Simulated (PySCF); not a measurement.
# H7N2PSi: core binding energies at several levels of theory

How much do the core binding energies of H7N2PSi (`N[SiH](N)P`) depend on the level of theory, and what does each level cost?

Programs: PySCF 2.14.0, with density-fitted response routines of our own. Each step states its level of theory. These are calculated values for one molecule in the gas phase, unless marked as measured. Atoms are numbered from 0 throughout.

### 1 The starting structure

11 atoms, charge 0, multiplicity 1; geometry from: GFN2-xTB. The atoms were then displaced at random by about 0.01 Å, so the start is not that level's minimum.

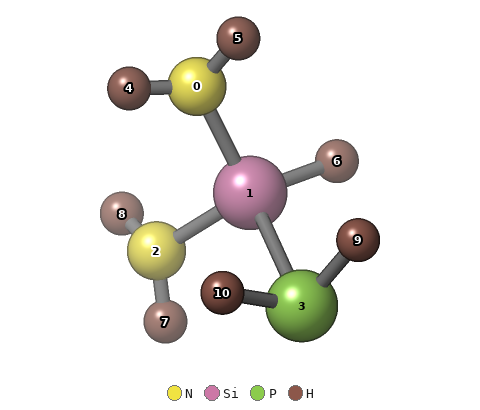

As it starts; nitrogen yellow, silicon pink, phosphorus green, hydrogen brown, atoms numbered.

### 2 Geometry optimisation at PBE0-D3(BJ)/def2-SVP

Job settings and geometry (Å):

```
{"job": {"xc": "PBE0", "basis": "def2-SVP", "d3": "d3bj", "grid": 1, "shake": 0.01, "kind": "geom"}, "charge": 0, "multiplicity": 1}
N      0.003630     1.321200     0.890330
Si    -0.371500     0.178630    -0.344840
N     -1.286320    -1.029020     0.479500
P      1.355500    -0.972420    -1.309210
H      0.234420     0.996340     1.788380
H      0.547150     2.149050     0.648400
H     -1.013590     0.955610    -1.404050
H     -1.396410    -1.903560     0.019980
H     -2.103560    -0.739770     0.993540
H      2.029470     0.156370    -1.645780
H      2.039330    -1.138270    -0.131910
```

Launch:

```console
OMP_NUM_THREADS=1 python probes_run.py task.json out
```

This one command runs all jobs of the session in turn.

What it wrote:

```text
step   0  E = -743.95524332  max force = 0.032401
step   1  E = -743.96170612  max force = 0.006942
step   2  E = -743.96225122  max force = 0.002232
step   3  E = -743.96232956  max force = 0.000802
step   4  E = -743.96237428  max force = 0.001205
step   5  E = -743.96241300  max force = 0.000977
step   6  E = -743.96242603  max force = 0.000422
optimisation converged
```

Wall time 24 s (1 thread of Arm Neoverse V1, shared host); peak memory 0.41 GiB.

Along the way:

```tsv
step	energy from step 0 (eV)	largest force component (eV/Å)
0	0.0000	1.6661
1	-0.1759	0.3570
2	-0.1907	0.1148
3	-0.1928	0.0412
4	-0.1940	0.0620
5	-0.1951	0.0502
6	-0.1955	0.0217
```

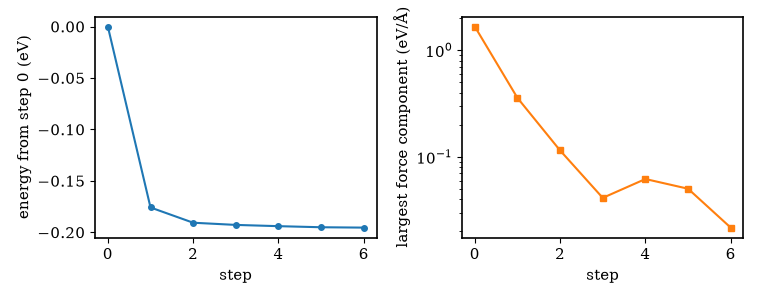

Energy and largest force along the relaxation.

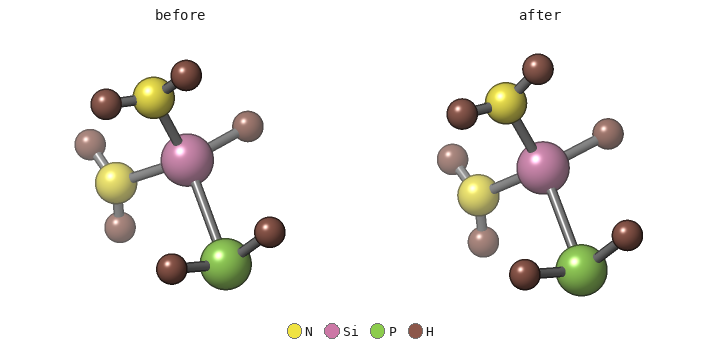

The geometry before (left) and after (right).

Distances of close pairs at the start and the end, largest changes first:

```tsv
bond	before (Å)	after (Å)	change (Å)
P3–H9	1.357	1.428	+0.071
P3–H10	1.372	1.429	+0.058
Si1–H6	1.462	1.501	+0.039
N0–H4	0.982	1.014	+0.032
N2–H7	0.994	1.013	+0.019
Si1–P3	2.289	2.277	-0.012
N2–H8	1.008	1.014	+0.006
N0–H5	1.019	1.014	-0.006
```

The next job starts from the end point, and lists it.

```tsv
at the end point	value
point group (found at 0.08 Å tolerance)	C1
rotational constants (GHz, main isotopes)	6.088, 2.848, 2.172
dipole moment (D)	1.73
```

### 3 X-ray photoelectron lines: SCAN, X2C

Job settings and geometry (Å):

```
{"job": {"kind": "xps"}, "charge": 0, "multiplicity": 1}
N     -0.076483     1.299297     0.970510
Si    -0.338697     0.171795    -0.310521
N     -1.303389    -1.099681     0.341906
P      1.411491    -0.937462    -1.254171
H      0.357708     0.989030     1.833029
H      0.195680     2.248535     0.741139
H     -0.900943     1.011459    -1.420346
H     -1.356702    -1.991670    -0.136027
H     -2.171148    -0.878167     0.818065
H      2.101375     0.265777    -1.595112
H      2.109170    -1.103672    -0.018048
```

Method: delta-SCF UKS SCAN, pcX-2 on the ionised atom, pcseg-1 elsewhere, spin-free X2C.

What it wrote:

```text
ground state, core basis on atom 0 (N), 130 functions
  cycle   1  E = -745.81645352  |g| = 6.47e-01
  cycle   2  E = -745.66193171  |g| = 1.04e+00
  cycle   3  E = -745.90688983  |g| = 9.39e-02
  cycle   4  E = -745.90937744  |g| = 3.46e-02
  cycle   5  E = -745.90975043  |g| = 1.20e-02
  cycle   6  E = -745.90977852  |g| = 5.92e-03
  cycle   7  E = -745.90978860  |g| = 1.58e-03
  cycle   8  E = -745.90978953  |g| = 3.21e-04
  E(ground) = -745.96854235 Eh
hole in N 1s of atom 0
  cycle   1  E = -730.34078775  |g| = 1.86e+00
  cycle   2  E = -729.37440940  |g| = 2.15e+00
  cycle   3  E = -730.92127898  |g| = 4.71e-01
  cycle   4  E = -730.98757281  |g| = 2.67e-01
  cycle   5  E = -731.04142274  |g| = 6.12e-02
  cycle   6  E = -731.04351115  |g| = 1.44e-02
  cycle   7  E = -731.04364062  |g| = 6.94e-03
  cycle   8  E = -731.04366911  |g| = 2.96e-03
  cycle   9  E = -731.04367309  |g| = 1.28e-03
  cycle  10  E = -731.04367466  |g| = 2.66e-04
  E(ion) = -731.10209105 Eh   <S^2> = 0.7647   hole on atom = 1.000   binding energy = 404.537 eV
ground state, core basis on atom 1 (Si), 141 functions
  cycle   1  E = -745.99834516  |g| = 2.90e-01
  cycle   2  E = -745.99829078  |g| = 5.36e-02
  cycle   3  E = -745.99803564  |g| = 5.34e-02
  cycle   4  E = -745.99867339  |g| = 1.27e-02
  cycle   5  E = -745.99871566  |g| = 2.01e-03
  cycle   6  E = -745.99871629  |g| = 2.20e-04
  E(ground) = -746.01759454 Eh
hole in Si 1s of atom 1
  cycle   1  E = -677.06103653  |g| = 4.35e+00
  cycle   2  E = -676.93293277  |g| = 2.25e+00
  cycle   3  E = -677.50681111  |g| = 9.53e-01
  cycle   4  E = -678.05625697  |g| = 3.19e-01
  cycle   5  E = -678.11595625  |g| = 9.81e-02
  cycle   6  E = -678.11879013  |g| = 6.63e-02
  cycle   7  E = -678.12084370  |g| = 1.32e-02
  cycle   8  E = -678.12093576  |g| = 4.05e-03
  cycle   9  E = -678.12094257  |g| = 2.08e-03
  cycle  10  E = -678.12094481  |g| = 4.24e-04
  E(ion) = -678.14831160 Eh   <S^2> = 0.7522   hole on atom = 1.000   binding energy = 1846.817 eV
hole in Si 2p of atom 1
  cycle   1  E = -741.72523645  |g| = 1.24e+00
  cycle   2  E = -741.40658546  |g| = 1.26e+00
  cycle   3  E = -741.97068652  |g| = 3.50e-01
  cycle   4  E = -742.04734148  |g| = 9.98e-02
  cycle   5  E = -742.05162670  |g| = 5.72e-02
  cycle   6  E = -742.05319867  |g| = 1.37e-02
  cycle   7  E = -742.05328567  |g| = 4.38e-03
  cycle   8  E = -742.05329435  |g| = 1.47e-03
  cycle   9  E = -742.05329455  |g| = 5.37e-04
  cycle  10  E = -742.05329606  |g| = 1.81e-04
  E(ion) = -742.08397791 Eh   <S^2> = 0.7519   hole on atom = 1.003   binding energy = 107.039 eV
  2p3/2 = 106.841 eV   2p1/2 = 107.465 eV
ground state, core basis on atom 3 (P), 141 functions
  cycle   1  E = -746.00713386  |g| = 3.40e-01
  cycle   2  E = -746.00695680  |g| = 4.49e-02
  cycle   3  E = -746.00654412  |g| = 5.92e-02
  cycle   4  E = -746.00765704  |g| = 5.49e-03
  cycle   5  E = -746.00766032  |g| = 3.40e-03
  cycle   6  E = -746.00766396  |g| = 2.40e-04
  E(ground) = -746.03820757 Eh
hole in P 1s of atom 3
  cycle   1  E = -665.86662478  |g| = 4.72e+00
  cycle   2  E = -663.77450654  |g| = 2.71e+00
  cycle   3  E = -657.54722224  |g| = 2.84e+00
  cycle   4  E = -666.97182719  |g| = 2.98e-01
  cycle   5  E = -666.98339202  |g| = 2.50e-01
  cycle   6  E = -667.01450964  |g| = 9.13e-02
  cycle   7  E = -667.01822187  |g| = 2.63e-02
  cycle   8  E = -667.01853948  |g| = 7.81e-03
  cycle   9  E = -667.01857256  |g| = 1.03e-03
  cycle  10  E = -667.01857413  |g| = 4.52e-04
  E(ion) = -667.04993045 Eh   <S^2> = 0.7520   hole on atom = 1.000   binding energy = 2149.380 eV
hole in P 2p of atom 3
  cycle   1  E = -740.60378798  |g| = 1.38e+00
  cycle   2  E = -738.43835996  |g| = 1.90e+00
  cycle   3  E = -740.47534388  |g| = 9.55e-01
  cycle   4  E = -740.97318636  |g| = 1.62e-01
  cycle   5  E = -740.99120613  |g| = 8.92e-02
  cycle   6  E = -740.99520030  |g| = 2.21e-02
  cycle   7  E = -740.99542166  |g| = 1.22e-02
  cycle   8  E = -740.99549191  |g| = 4.10e-03
  cycle   9  E = -740.99549919  |g| = 1.63e-03
  cycle  10  E = -740.99550054  |g| = 4.26e-04
  E(ion) = -741.03729215 Eh   <S^2> = 0.7537   hole on atom = 1.002   binding energy = 136.082 eV
  2p3/2 = 135.849 eV   2p1/2 = 136.740 eV
```

Wall time 24 s (1 thread of Arm Neoverse V1, shared host); peak memory 0.5 GiB.

The holes in one table. −ε is the ground-state orbital energy:

```tsv
hole	stands for	environment	ΔSCF (eV; 2p as the shell's mean)	−ε (eV)	⟨S²⟩
N1s on N0	N0, N2	nitrogen bonded to Si, 2 H	404.54	385.5	0.765
Si1s on Si1	Si1	silicon bonded to 2 N, P, H	1846.82	1793.7	0.752
Si2p on Si1	Si1	silicon bonded to 2 N, P, H	107.05	96.4	0.752
P1s on P3	P3	phosphorus bonded to Si, 2 H	2149.38	2092.2	0.752
P2p on P3	P3	phosphorus bonded to Si, 2 H	136.15	125.2	0.754
```

Each hole run stands for the others of its class of like atoms.

With the spin-orbit splitting: Si1 2p3/2 106.84, 2p1/2 107.46 eV; P3 2p3/2 135.85, 2p1/2 136.74 eV. The table gives each 2p level as the mean over the whole 2p shell (two parts 2p3/2, one part 2p1/2), which differs a little from the single hole in the log.

### 4 Core-electron binding energies: B3LYP, X2C

Settings changed since step 3:

```diff
@@ -1,2 +1,2 @@
-{"job": {"kind": "xps"}, "charge": 0, "multiplicity": 1}
+{"job": {"kind": "xps", "xc": "B3LYP"}, "charge": 0, "multiplicity": 1}
 N     -0.076483     1.299297     0.970510
```

Method: delta-SCF UKS B3LYP, pcX-2 on the ionised atom, pcseg-1 elsewhere, spin-free X2C.

What it wrote:

```text
ground state, core basis on atom 0 (N), 130 functions
  cycle   1  E = -745.92352011  |g| = 5.88e-01
  cycle   2  E = -745.82613863  |g| = 8.88e-01
  cycle   3  E = -745.99740532  |g| = 5.78e-02
  cycle   4  E = -745.99833151  |g| = 2.26e-02
  cycle   5  E = -745.99850333  |g| = 6.34e-03
  cycle   6  E = -745.99851332  |g| = 2.31e-03
  cycle   7  E = -745.99851469  |g| = 3.46e-04
  E(ground) = -745.99840149 Eh
hole in N 1s of atom 0
  cycle   1  E = -730.43996516  |g| = 1.87e+00
  cycle   2  E = -729.93568429  |g| = 1.99e+00
  cycle   3  E = -731.09461086  |g| = 3.09e-01
  cycle   4  E = -731.12450155  |g| = 1.25e-01
  cycle   5  E = -731.13435191  |g| = 3.00e-02
  cycle   6  E = -731.13474044  |g| = 1.13e-02
  cycle   7  E = -731.13480657  |g| = 2.17e-03
  cycle   8  E = -731.13480938  |g| = 6.59e-04
  cycle   9  E = -731.13480844  |g| = 2.97e-04
  E(ion) = -731.13477588 Eh   <S^2> = 0.7584   hole on atom = 1.000   binding energy = 404.460 eV
ground state, core basis on atom 1 (Si), 141 functions
  cycle   1  E = -746.06013633  |g| = 1.68e-01
  cycle   2  E = -746.06023287  |g| = 4.62e-02
  cycle   3  E = -746.06035239  |g| = 2.72e-02
  cycle   4  E = -746.06050432  |g| = 5.09e-03
  cycle   5  E = -746.06051381  |g| = 1.07e-03
  cycle   6  E = -746.06051198  |g| = 9.06e-05
  E(ground) = -746.06045428 Eh
hole in Si 1s of atom 1
  cycle   1  E = -677.16126282  |g| = 4.39e+00
  cycle   2  E = -677.28210113  |g| = 2.12e+00
  cycle   3  E = -677.86194880  |g| = 7.91e-01
  cycle   4  E = -678.19622647  |g| = 2.75e-01
  cycle   5  E = -678.23816415  |g| = 7.41e-02
  cycle   6  E = -678.24021246  |g| = 3.06e-02
  cycle   7  E = -678.24064372  |g| = 5.38e-03
  cycle   8  E = -678.24065953  |g| = 1.57e-03
  cycle   9  E = -678.24066010  |g| = 5.79e-04
  cycle  10  E = -678.24066011  |g| = 1.26e-04
  E(ion) = -678.24063911 Eh   <S^2> = 0.7517   hole on atom = 1.000   binding energy = 1845.471 eV
hole in Si 2p of atom 1
  cycle   1  E = -741.79371127  |g| = 1.24e+00
  cycle   2  E = -741.63956741  |g| = 1.14e+00
  cycle   3  E = -742.08479624  |g| = 2.61e-01
  cycle   4  E = -742.12465203  |g| = 7.71e-02
  cycle   5  E = -742.12688669  |g| = 4.11e-02
  cycle   6  E = -742.12768082  |g| = 5.11e-03
  cycle   7  E = -742.12769520  |g| = 1.28e-03
  cycle   8  E = -742.12769619  |g| = 6.75e-04
  cycle   9  E = -742.12769680  |g| = 2.51e-04
  E(ion) = -742.12765110 Eh   <S^2> = 0.7528   hole on atom = 1.002   binding energy = 107.017 eV
  2p3/2 = 106.794 eV   2p1/2 = 107.414 eV
ground state, core basis on atom 3 (P), 141 functions
  cycle   1  E = -746.07830059  |g| = 1.92e-01
  cycle   2  E = -746.07840867  |g| = 3.56e-02
  cycle   3  E = -746.07843107  |g| = 2.51e-02
  cycle   4  E = -746.07855154  |g| = 7.88e-03
  cycle   5  E = -746.07856497  |g| = 1.28e-03
  cycle   6  E = -746.07856470  |g| = 1.24e-04
  E(ground) = -746.07852718 Eh
hole in P 1s of atom 3
  cycle   1  E = -666.00920539  |g| = 4.76e+00
  cycle   2  E = -664.53888224  |g| = 2.53e+00
  cycle   3  E = -662.49281543  |g| = 2.19e+00
  cycle   4  E = -667.14273774  |g| = 1.42e-01
  cycle   5  E = -667.14960736  |g| = 9.25e-02
  cycle   6  E = -667.15267672  |g| = 4.84e-02
  cycle   7  E = -667.15369610  |g| = 6.91e-03
  cycle   8  E = -667.15371857  |g| = 1.63e-03
  cycle   9  E = -667.15371986  |g| = 4.33e-04
  E(ion) = -667.15374196 Eh   <S^2> = 0.7518   hole on atom = 1.000   binding energy = 2147.653 eV
hole in P 2p of atom 3
  cycle   1  E = -740.70047246  |g| = 1.37e+00
  cycle   2  E = -740.65376126  |g| = 1.13e+00
  cycle   3  E = -741.04297967  |g| = 2.75e-01
  cycle   4  E = -741.07515662  |g| = 1.35e-01
  cycle   5  E = -741.08265552  |g| = 3.48e-02
  cycle   6  E = -741.08329074  |g| = 6.55e-03
  cycle   7  E = -741.08330916  |g| = 2.16e-03
  cycle   8  E = -741.08331113  |g| = 7.01e-04
  cycle   9  E = -741.08331196  |g| = 1.15e-04
  E(ion) = -741.08334845 Eh   <S^2> = 0.7524   hole on atom = 1.002   binding energy = 135.926 eV
  2p3/2 = 135.691 eV   2p1/2 = 136.576 eV
```

It took 27 s on 1 thread of Arm Neoverse V1, shared host; peak memory 0.53 GiB.

The holes in one table. −ε is the ground-state orbital energy:

```tsv
hole	stands for	environment	ΔSCF (eV; 2p as the shell's mean)	−ε (eV)	⟨S²⟩
N1s on N0	N0, N2	nitrogen bonded to Si, 2 H	404.46	389.2	0.758
Si1s on Si1	Si1	silicon bonded to 2 N, P, H	1845.47	1803.2	0.752
Si2p on Si1	Si1	silicon bonded to 2 N, P, H	107.00	99.0	0.753
P1s on P3	P3	phosphorus bonded to Si, 2 H	2147.65	2101.7	0.752
P2p on P3	P3	phosphorus bonded to Si, 2 H	135.99	127.5	0.752
```

Each hole run stands for the others of its class of like atoms.

With the spin-orbit splitting: Si1 2p3/2 106.79, 2p1/2 107.41 eV; P3 2p3/2 135.69, 2p1/2 136.58 eV. The table gives each 2p level as the mean over the whole 2p shell (two parts 2p3/2, one part 2p1/2), which differs a little from the single hole in the log.

### 5 Core holes by ΔSCF: PBE0, X2C

Settings changed since step 4:

```diff
@@ -1,2 +1,2 @@
-{"job": {"kind": "xps", "xc": "B3LYP"}, "charge": 0, "multiplicity": 1}
+{"job": {"kind": "xps", "xc": "PBE0"}, "charge": 0, "multiplicity": 1}
 N     -0.076483     1.299297     0.970510
```

With the program's defaults for keys left out, this is: delta-SCF UKS PBE0, pcX-2 on the ionised atom, pcseg-1 elsewhere, spin-free X2C.

What it wrote:

```text
ground state, core basis on atom 0 (N), 130 functions
  cycle   1  E = -745.51006597  |g| = 5.13e-01
  cycle   2  E = -745.46173714  |g| = 7.01e-01
  cycle   3  E = -745.56757075  |g| = 4.71e-02
  cycle   4  E = -745.56816572  |g| = 1.73e-02
  cycle   5  E = -745.56826771  |g| = 4.55e-03
  cycle   6  E = -745.56827388  |g| = 1.73e-03
  cycle   7  E = -745.56827413  |g| = 2.90e-04
  E(ground) = -745.56821656 Eh
hole in N 1s of atom 0
  cycle   1  E = -730.02483178  |g| = 1.87e+00
  cycle   2  E = -729.67599121  |g| = 1.86e+00
  cycle   3  E = -730.68928797  |g| = 2.83e-01
  cycle   4  E = -730.71544234  |g| = 9.90e-02
  cycle   5  E = -730.72141182  |g| = 2.47e-02
  cycle   6  E = -730.72168267  |g| = 8.52e-03
  cycle   7  E = -730.72172036  |g| = 2.07e-03
  cycle   8  E = -730.72172372  |g| = 6.24e-04
  cycle   9  E = -730.72172339  |g| = 2.65e-04
  E(ion) = -730.72175344 Eh   <S^2> = 0.7603   hole on atom = 1.000   binding energy = 403.993 eV
ground state, core basis on atom 1 (Si), 141 functions
  cycle   1  E = -745.62969826  |g| = 2.11e-01
  cycle   2  E = -745.62977629  |g| = 3.79e-02
  cycle   3  E = -745.62980043  |g| = 3.02e-02
  cycle   4  E = -745.62998567  |g| = 5.77e-03
  cycle   5  E = -745.62999373  |g| = 1.04e-03
  cycle   6  E = -745.62999408  |g| = 6.12e-05
  E(ground) = -745.62991869 Eh
hole in Si 1s of atom 1
  cycle   1  E = -676.76130160  |g| = 4.39e+00
  cycle   2  E = -677.02743543  |g| = 1.98e+00
  cycle   3  E = -677.54701451  |g| = 7.03e-01
  cycle   4  E = -677.80924065  |g| = 2.30e-01
  cycle   5  E = -677.83866636  |g| = 5.69e-02
  cycle   6  E = -677.83991482  |g| = 2.14e-02
  cycle   7  E = -677.84013130  |g| = 3.49e-03
  cycle   8  E = -677.84013812  |g| = 1.06e-03
  cycle   9  E = -677.84013755  |g| = 4.40e-04
  E(ion) = -677.84010805 Eh   <S^2> = 0.7518   hole on atom = 1.000   binding energy = 1844.655 eV
hole in Si 2p of atom 1
  cycle   1  E = -741.37585178  |g| = 1.23e+00
  cycle   2  E = -741.29435452  |g| = 1.05e+00
  cycle   3  E = -741.67336904  |g| = 2.38e-01
  cycle   4  E = -741.70653895  |g| = 6.43e-02
  cycle   5  E = -741.70812106  |g| = 3.31e-02
  cycle   6  E = -741.70864000  |g| = 3.82e-03
  cycle   7  E = -741.70864788  |g| = 1.10e-03
  cycle   8  E = -741.70864966  |g| = 5.84e-04
  cycle   9  E = -741.70864995  |g| = 2.60e-04
  E(ion) = -741.70859500 Eh   <S^2> = 0.7535   hole on atom = 1.002   binding energy = 106.705 eV
  2p3/2 = 106.483 eV   2p1/2 = 107.099 eV
ground state, core basis on atom 3 (P), 141 functions
  cycle   1  E = -745.64839790  |g| = 2.42e-01
  cycle   2  E = -745.64847459  |g| = 2.59e-02
  cycle   3  E = -745.64846759  |g| = 2.13e-02
  cycle   4  E = -745.64855548  |g| = 5.66e-03
  cycle   5  E = -745.64856232  |g| = 7.34e-04
  cycle   6  E = -745.64856150  |g| = 8.38e-05
  E(ground) = -745.64857601 Eh
hole in P 1s of atom 3
  cycle   1  E = -665.60531825  |g| = 4.76e+00
  cycle   2  E = -666.05184923  |g| = 1.96e+00
  cycle   3  E = -666.53621183  |g| = 6.43e-01
  cycle   4  E = -666.70825627  |g| = 2.83e-01
  cycle   5  E = -666.74558493  |g| = 9.63e-02
  cycle   6  E = -666.74974644  |g| = 1.17e-02
  cycle   7  E = -666.74980579  |g| = 6.36e-03
  cycle   8  E = -666.74982260  |g| = 1.48e-03
  cycle   9  E = -666.74982411  |g| = 2.74e-04
  E(ion) = -666.74987945 Eh   <S^2> = 0.7518   hole on atom = 1.000   binding energy = 2146.943 eV
hole in P 2p of atom 3
  cycle   1  E = -740.27942256  |g| = 1.36e+00
  cycle   2  E = -740.31931200  |g| = 1.02e+00
  cycle   3  E = -740.63567521  |g| = 2.21e-01
  cycle   4  E = -740.65610753  |g| = 1.12e-01
  cycle   5  E = -740.66143495  |g| = 2.65e-02
  cycle   6  E = -740.66180109  |g| = 4.76e-03
  cycle   7  E = -740.66181087  |g| = 1.68e-03
  cycle   8  E = -740.66181227  |g| = 6.04e-04
  cycle   9  E = -740.66181158  |g| = 1.21e-04
  E(ion) = -740.66187988 Eh   <S^2> = 0.7528   hole on atom = 1.002   binding energy = 135.695 eV
  2p3/2 = 135.458 eV   2p1/2 = 136.340 eV
```

Run time: 26 s. Hardware: 1 thread of Arm Neoverse V1, shared host; peak memory 0.53 GiB.

Binding energies by hole, beside the orbital energy of the ground state; the difference holds orbital relaxation and, for a density functional, its self-interaction error:

```tsv
hole	stands for	environment	ΔSCF (eV; 2p as the shell's mean)	−ε (eV)	⟨S²⟩
N1s on N0	N0, N2	nitrogen bonded to Si, 2 H	403.99	391.1	0.760
Si1s on Si1	Si1	silicon bonded to 2 N, P, H	1844.65	1807.0	0.752
Si2p on Si1	Si1	silicon bonded to 2 N, P, H	106.69	99.8	0.754
P1s on P3	P3	phosphorus bonded to Si, 2 H	2146.94	2105.9	0.752
P2p on P3	P3	phosphorus bonded to Si, 2 H	135.75	128.4	0.753
```

Each hole run stands for the others of its class of like atoms.

With the spin-orbit splitting: Si1 2p3/2 106.48, 2p1/2 107.10 eV; P3 2p3/2 135.46, 2p1/2 136.34 eV. The table gives each 2p level as the mean over the whole 2p shell (two parts 2p3/2, one part 2p1/2), which differs a little from the single hole in the log.

[end of part 1 of 3]
